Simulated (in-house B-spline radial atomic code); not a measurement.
Coherent X-ray scattering factor of U LXXXII (U81+), [Ne] 3s1. Method: non-relativistic Hartree-Fock, average of configuration, point nucleus. Calculated with an all-electron radial atomic-structure program (B-spline basis).

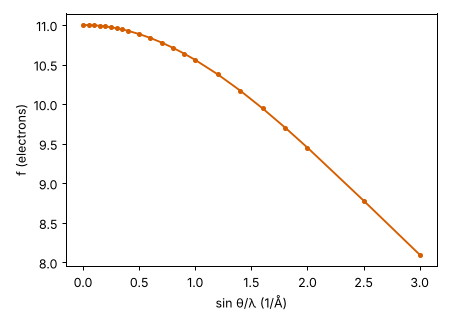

Relativity, left out here, matters for so heavy an element.

(1) What is f at sin θ/λ = 0.6 Å⁻¹?

## Answers

(1) 10.84 electrons, against 11 in the forward direction.

Time and hardware: the calculation behind this needed 0.04 s (wall time) on one thread (processor not recorded).
